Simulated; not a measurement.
# Single-point calculation, with input and output: ZnSe

- system: ZnSe (slab, 4 atoms in the cell)
- method: DFT PBE+D3(BJ), scalar-relativistic, plane waves, PAW, PAW set soft_1, no spin polarisation

Figures and captions count atoms from 1; the log counts them from 0 in places.

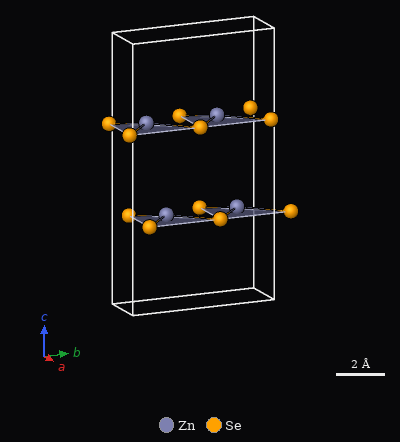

*The input geometry (polyhedral view of the 1 × 2 repeat of the cell, with the vacuum cut short, seen slightly off an axis; polyhedra are completed across the faces of the cell). An atom can appear more than once, as a periodic image.*

## Input
```yaml
crystal:
  lattice:
    - [4.0653987219, 0.0, 0.0]
    - [-2.032699361, 3.5207385697, 0.0]
    - [0.0, 0.0, 18.0124953652]
  atoms:
    - { symbol: Zn, position: [0.3333333333, 0.6666666667, 0.2640526804] }
    - { symbol: Se, position: [0.6666666667, 0.3333333333, 0.2498265737] }
    - { symbol: Zn, position: [0.8888888889, 1.2222222222, 0.5058985543] }
    - { symbol: Se, position: [1.2222222222, 0.8888888889, 0.4916724475] }
basis:
  ecutwfc: 420
kpoints:
  mp_grid: { grid: [9, 9, 1] }
hamiltonian:
  xc: pbe
  pseudopotentials: { kind: paw, paw: { folder: soft_1 } }
  dispersion: d3bj
scf:
  occupations: { method: gaussian, width: 0.05 }
output:
  forces: true
  eigenvalues: true
efield:
  axis: 3
  dipole_correction: true
  ramp_width: 0.04
```

Hardware: 1 thread of Intel Xeon (Sapphire Rapids), 32 GiB of memory available, shared host.

Command:
```bash
dft run input.yaml --threads 1 --pin off --max-ram 3072MiB --backend cpu --events-out ev --progress --plain --runs-dir out
```

## Output
```
Engine: dft, x86_64-unknown-linux-gnu
Pseudopotentials: kind: paw
Pseudopotential: Zn, paw, valence charge 12, recommended cutoff 420 eV (normal), [file]
Pseudopotential: Se, paw, valence charge 16, recommended cutoff 420 eV (normal), [file]
Functional definition: PBE
  parameter kappa = 0.804
  parameter beta = 0.06672455060314922
  exchange = pbe_x(kappa = kappa, mu = beta*pi^2/3)
  correlation = pbe_c(beta = beta)
Crystal: 4 atoms, lattice volume = 257.817 Å³
Basis set: ecut = 420 eV, 5017 PW (Γ), exchange–correlation on 60×60×250 points (8 copies of the dense FFT grid, shifted against one another)
Bands: 34, of which v1, the nominal top of the filled ones, is band 28 counted from 1 (27 counted from 0)
Symmetry: 1 space group operations
Space group: P1 (ITA 1), of the structure as read, at distance tolerance 6.4e-5 Å
k-points: 41 of 81 (time reversal used)
Non-local potential: Zn, projectors of the file, l = 0: 2, l = 1: 2, l = 2: 3, l = 3: 1
Non-local potential: Se, projectors of the file, l = 0: 2, l = 1: 2, l = 2: 3, l = 3: 1
PAW form: soft (Blöchl's): semilocal exchange-correlation on the pseudo side does not see the compensation charge
PAW one-centre angular grid: Zn, 590 points (default); XC on 64 Gauss nodes
PAW one-centre angular grid: Se, 590 points (default); XC on 64 Gauss nodes
Initial density: superposition of atomic densities (neutral atoms: chi_scale 0, normalization atom)
Initial wavefunctions: pseudopotential atomic-orbital guess
Functional: x = pbe(κ = 0.804, μ = 0.2195149727645171), c = pbe(β = 0.06672455060314922)
SCF iter   1: F=—  HF=-17579.734980 eV  |F-HF|=—  |Δ(HF+E_count)|=         —  Δρ=2.50e-2  dr2=2.88e0  ethr=3.10e-3  p=0.000 e·Å  D=7.62e-6 V/Å  ΔV_dip=-0.00 eV  dr2_dipole=6.41e-2  V_vac-E_F(+/−)=5.45/5.45 eV  ⟨swp⟩=8.3  Hψ=6936  notcnv=0
efield: sawtooth ramp at fractional position 0.8579 (placed from the atoms, in the widest stretch of the axis that holds none; the zero of the levels goes with the place), width 0.0400; the density the first Hamiltonian is built on has a dipole p = 0.000 e·Å; the dipole correction subtracts the counter field D = 7.62e-6 V/Å, which shifts the + side's vacuum level by -0.00 eV against the − side's; the planar-averaged density in the ramp window peaks in size at 8.1e-6 e/Å³
preconditioner: auto → Resta (q_TF=auto, 2.115 Å⁻¹)  ε∞=2.9  [insulator: Δε(μ)=2.043 eV  Ē_g=10.040 eV  σ=0.050 eV  W_gap=1.00  n_scr=54 (ndim 8)  ℏωp=13.9 eV  f_vac=0.561  D(μ)=0.00/eV (n_scr^D=0)  ε∞_Penn≈2.9  vacuum switching on, ρ_ref=7.3e-3 e/Å³]
SCF iter   2: F=—  HF=-17578.936615 eV  |F-HF|=—  |Δ(HF+E_count)|=   7.98e-1  Δρ=1.40e-2  dr2=3.34e-1  ethr=3.10e-3  p=0.084 e·Å  D=5.90e-2 V/Å  ΔV_dip=-1.06 eV  dr2_dipole=2.81e-5  V_vac-E_F(+/−)=4.65/5.72 eV  ⟨swp⟩=3.0  Hψ=2717  notcnv=0  defer=75
SCF iter   3: F=—  HF=-17578.851979 eV  |F-HF|=—  |Δ(HF+E_count)|=   8.46e-2  Δρ=5.54e-3  dr2=8.95e-2  ethr=5.96e-4  p=0.087 e·Å  D=6.11e-2 V/Å  ΔV_dip=-1.10 eV  dr2_dipole=2.82e-6  V_vac-E_F(+/−)=4.47/5.57 eV  ⟨swp⟩=2.0  Hψ=2549  notcnv=0  defer=75
SCF iter   4: F=—  HF=-17578.839254 eV  |F-HF|=—  |Δ(HF+E_count)|=   1.27e-2  Δρ=3.05e-3  dr2=1.30e-2  ethr=1.60e-4  p=0.086 e·Å  D=6.06e-2 V/Å  ΔV_dip=-1.09 eV  dr2_dipole=5.36e-8  V_vac-E_F(+/−)=4.46/5.55 eV  ⟨swp⟩=2.4  Hψ=2168  notcnv=0  defer=75
SCF iter   5: F=—  HF=-17578.841767 eV  |F-HF|=—  |Δ(HF+E_count)|=   2.51e-3  Δρ=5.88e-4  dr2=8.35e-4  ethr=2.32e-5  p=0.088 e·Å  D=6.19e-2 V/Å  ΔV_dip=-1.11 eV  dr2_dipole=6.21e-6  V_vac-E_F(+/−)=4.41/5.53 eV  ⟨swp⟩=2.0  Hψ=2263  notcnv=0  defer=75
SCF iter   6: F=—  HF=-17578.841876 eV  |F-HF|=—  |Δ(HF+E_count)|=   1.09e-4  Δρ=1.38e-4  dr2=5.94e-5  ethr=1.49e-6  p=0.088 e·Å  D=6.17e-2 V/Å  ΔV_dip=-1.11 eV  dr2_dipole=1.40e-7  V_vac-E_F(+/−)=4.41/5.52 eV  ⟨swp⟩=2.0  Hψ=2467  notcnv=0  defer=75
SCF iter   7: F=—  HF=-17578.841913 eV  |F-HF|=—  |Δ(HF+E_count)|=   3.69e-5  Δρ=7.54e-5  dr2=8.49e-6  ethr=1.06e-7  p=0.088 e·Å  D=6.18e-2 V/Å  ΔV_dip=-1.11 eV  dr2_dipole=4.08e-7  V_vac-E_F(+/−)=4.40/5.51 eV  ⟨swp⟩=2.1  Hψ=2187  notcnv=0  defer=75
SCF iter   8: F=—  HF=-17578.841922 eV  |F-HF|=—  |Δ(HF+E_count)|=   8.81e-6  Δρ=4.36e-5  dr2=2.82e-6  ethr=1.52e-8  p=0.088 e·Å  D=6.21e-2 V/Å  ΔV_dip=-1.12 eV  dr2_dipole=3.32e-8  V_vac-E_F(+/−)=4.40/5.52 eV  ⟨swp⟩=2.0  Hψ=2272  notcnv=0  defer=75
SCF iter   9: F=—  HF=-17578.841922 eV  |F-HF|=—  |Δ(HF+E_count)|=   1.79e-7  Δρ=2.72e-5  dr2=1.01e-6  ethr=5.03e-9  p=0.088 e·Å  D=6.21e-2 V/Å  ΔV_dip=-1.12 eV  dr2_dipole=7.20e-9  V_vac-E_F(+/−)=4.40/5.52 eV  ⟨swp⟩=2.0  Hψ=1975  notcnv=0  defer=75
SCF iter  10: F=-17578.841921 eV  HF=-17578.841921 eV  |F-HF|=1.15e-8  |Δ(HF+E_count)|=   3.96e-7  Δρ=3.48e-6  dr2=2.51e-8  ethr=1.79e-10  p=0.088 e·Å  D=6.21e-2 V/Å  ΔV_dip=-1.12 eV  dr2_dipole=6.42e-10  V_vac-E_F(+/−)=4.40/5.51 eV  ⟨swp⟩=11.4  Hψ=7470  notcnv=0
SCF 1 converged in 10 iterations: F = -17578.841921 eV  dr2 = 2.51e-8
  greatest PAW one-centre occupation: 1.000 electrons in one spin orbital (limit 2), on the Se atom at site 3 (counted from 0), in its partial waves of l = 2
```

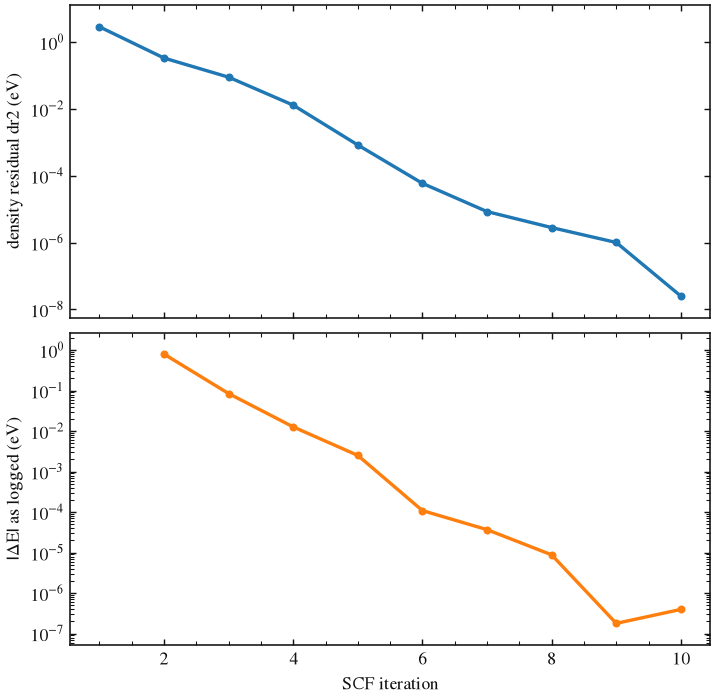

*Convergence of the self-consistent field: density residual dr2 and size of the energy change against the SCF iteration.*

The residual falls at every step.

```
SCF converged after 10 iterations
Free energy (F): -17578.841921 eV
Harris-Foulkes:  -17578.841921 eV  (|F-HF|=1.15e-8)
Internal energy: -17578.841921 eV  (E = F + TS)
E sigma→0 (E₀):  -17578.841921 eV
Fermi energy:    -0.750261 eV
Dipole field:    D = 0.062081 V/Å  (p = 0.088452 e·Å, saw-weighted, corrected)
Work function:   Φ+ = 4.3966 eV   Φ− = 5.5149 eV
Levels:          The Fermi level and band energies are counted from a zero that moves with the ramp; work functions are not
--- Per-component energies (eV) ---
  E_band       = -1206.859439
  E_kinetic    = 514.492003
  E_local      = -30680.928929  (includes V_loc(G=0)·N_el)
  E_nonlocal   = 931.328570
  E_hartree    = 14762.536346
  E_xc         = -325.382730
  E_vxc        = -280.325719  (∫ρ·V_xc dr)
  E_paw        = -8055.827978  (= ΣΔE_a)
  E_vpaw       = -1216.564589  (= ΣTr[D̂ρ^β])
  E_aug_tail   = -0.001274  (compensation charges beyond the density's cutoff)
  E_efield     = 0.002746  (sawtooth field / dipole correction)
  E_vefield    = 0.069123  (∫n·V_field dr)
  E_ewald      = 5275.642665
  E_disp       = -0.703340  (pairwise vdW)
  E_smearing   = -0.000000  (= −TS)
  E_closure    = -0.000000  (closes the sum)
  Σ components = -17578.841921   (vs F -17578.841921, Δ=0.00e0)
--- Forces (eV/Å), atoms counted from 1 ---
  atom   1  Zn    -0.00937274     0.00705302     0.08142356
  atom   2  Se     0.00788527     0.00653793     0.04201891
  atom   3  Zn    -0.00965019     0.00513430    -0.05803877
  atom   4  Se     0.01113531    -0.01872328    -0.06541830
  max |Σ_I F_I| component: 1.46e-5 eV/Å
--- Band table (eV; the first three rows and the last of 41) ---
  k-point 0: bands = ["-48.2534", "-48.2534", "-48.1558", "-48.1554", "-48.1292", "-47.6707", "-47.6707", "-47.5716", "-47.5710", "-47.5444", "-14.2212", "-13.6383", "-8.3085", "-8.3078", "-7.8675", "-7.8673", "-7.7999", "-7.7302", "-7.7299", "-7.2892", "-7.2890", "-7.2211", "-3.6385", "-2.7784", "-1.9846", "-1.9810", "-1.4032", "-1.4007", "-0.1003", "0.5390", "3.0136", "4.2243", "4.5453", "4.6684"]
  k-point 1: bands = ["-48.2534", "-48.2534", "-48.1558", "-48.1554", "-48.1292", "-47.6707", "-47.6707", "-47.5716", "-47.5710", "-47.5444", "-14.1592", "-13.5763", "-8.3061", "-8.2819", "-7.8819", "-7.8685", "-7.7914", "-7.7279", "-7.7038", "-7.3035", "-7.2903", "-7.2128", "-3.5430", "-2.9561", "-2.6043", "-2.2645", "-2.1785", "-1.6007", "0.6988", "1.3556", "3.1360", "4.3051", "4.3964", "4.6519"]
  k-point 2: bands = ["-48.2535", "-48.2533", "-48.1558", "-48.1554", "-48.1291", "-47.6708", "-47.6706", "-47.5716", "-47.5711", "-47.5443", "-13.9942", "-13.4115", "-8.2862", "-8.2125", "-7.9133", "-7.8709", "-7.7727", "-7.7078", "-7.6344", "-7.3348", "-7.2926", "-7.1943", "-4.2750", "-3.7222", "-3.1082", "-2.6264", "-2.3261", "-2.0458", "1.5173", "2.1703", "3.2358", "4.1169", "4.4499", "4.7208"]
  k-point 40: bands = ["-48.2536", "-48.2533", "-48.1558", "-48.1555", "-48.1290", "-47.6709", "-47.6705", "-47.5717", "-47.5711", "-47.5442", "-13.6829", "-13.1005", "-8.1830", "-8.0696", "-7.9522", "-7.8763", "-7.7169", "-7.6045", "-7.4914", "-7.3741", "-7.2981", "-7.1389", "-5.8282", "-5.2550", "-3.6032", "-3.0227", "-2.4328", "-1.7563", "2.0291", "2.6345", "2.7954", "3.4409", "5.0046", "5.8424"]
```

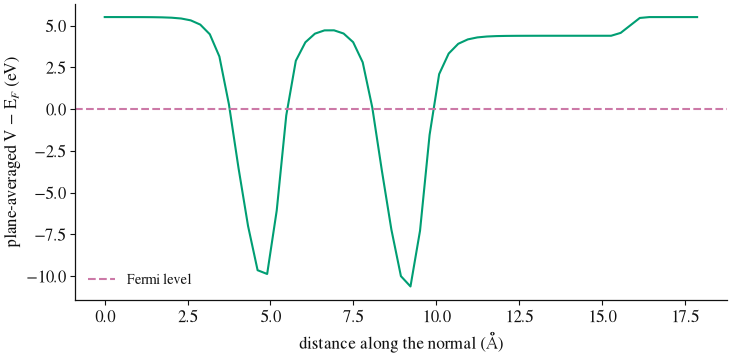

*Plane average of the electrostatic potential energy of an electron across the cell, from the Fermi level.*

The vacuum level lies 4.40 eV above the Fermi level on the upper side and 5.51 eV on the lower.

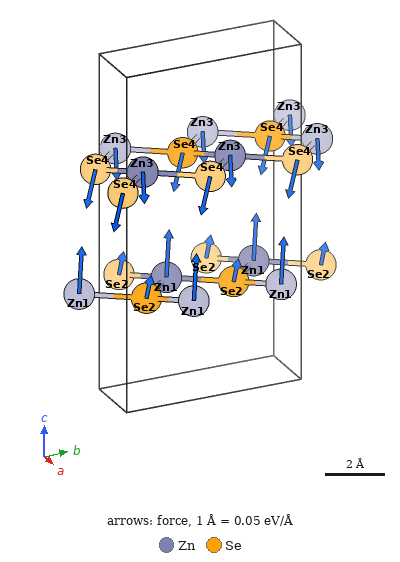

*Forces on the atoms as blue arrows (ball-and-stick view of the 1 × 2 repeat of the cell, with the vacuum cut short, seen slightly off an axis; neighbours outside the cell are drawn fainter; atoms are numbered from 1 in the order of the input).*

The largest act on Zn1 (0.08 eV/Å); Se4 (0.07 eV/Å); Zn3 (0.06 eV/Å); Se2 (0.04 eV/Å). The geometry is not a stationary point of this energy.

## Key numbers

```csv
quantity,value
outcome,converged
electrons treated,56
free energy,−17578.8419 eV
"work function, top face",4.40 eV
"work function, bottom face",5.51 eV
Fermi energy,−0.750 eV
gap on the k-point mesh,1.30 eV
work function (upper face),4.40 eV
largest force (length of the vector),0.082 eV/Å
wall time,28 s
peak memory,0.64 GiB
```
